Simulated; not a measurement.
The calculation's input:

```
crystal:
  periodic: [false, false, false]
  atoms:
    - symbol: B
      position_ang: [1.536750, 0.583951, 0.054929]
    - symbol: O
      position_ang: [1.311631, -0.442516, 1.338468]
    - symbol: O
      position_ang: [0.318080, 0.457221, -0.714645]
    - symbol: O
      position_ang: [-1.130036, 2.701282, 0.024259]
    - symbol: O
      position_ang: [-1.165458, 0.339319, 1.399341]
    - symbol: Si
      position_ang: [-1.082508, 1.061518, -0.143578]
    - symbol: H
      position_ang: [1.301817, -1.344279, 0.990234]
    - symbol: H
      position_ang: [2.524945, 0.140033, -0.499990]
    - symbol: H
      position_ang: [1.681036, 1.663830, 0.627161]
    - symbol: H
      position_ang: [-2.252622, 0.670759, -0.951840]
    - symbol: H
      position_ang: [-0.286178, 3.109178, 0.250935]
    - symbol: H
      position_ang: [0.374918, -0.251168, 1.626510]
    - symbol: H
      position_ang: [-1.778499, 0.716710, 2.038628]
basis:
  gaussian:
    orbitals: def2-SVPD
hamiltonian:
  xc: pbe0
output: {forces: true, orbitals: {seedname: orbitals}}
```

Command:

```sh
dft run input.yaml --threads 2 --pin off --max-ram 5220MiB --events-out events.jsonl --progress --plain --runs-dir runs
```

Geometry: PBE0-D4/def2-SVP.

The calculation used isolated molecule in a Gaussian basis; Kohn-Sham density functional theory, functional PBE0.

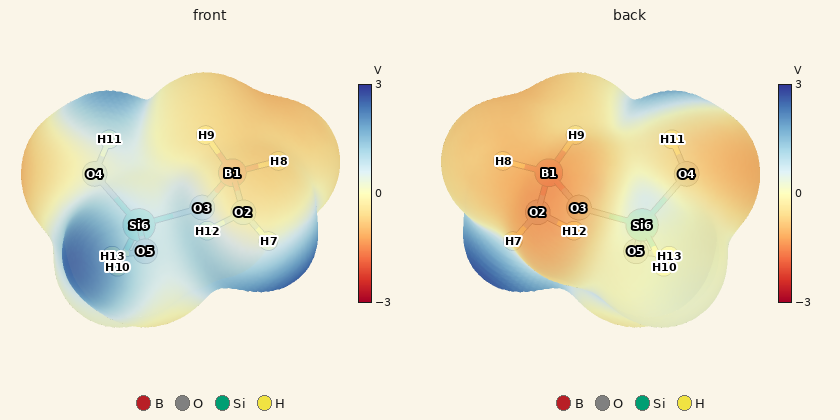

BH₇O₄Si. The electrostatic potential painted on the density surface at 0.001 e/bohr³, seen from the front and from behind; the colour scale runs from red (negative) to blue (positive).

### Where is the surface potential most negative and most positive?

The most negative region (about −1.4 V) lies over O3, the most positive (about +2.6 V) over H7 and H13. O3 is a likely acceptor of a hydrogen bond.

Run time: the run behind this (13 atoms in its input) took 9 s on 2 threads of Arm Neoverse V2. The host was shared, and the program was a development build.
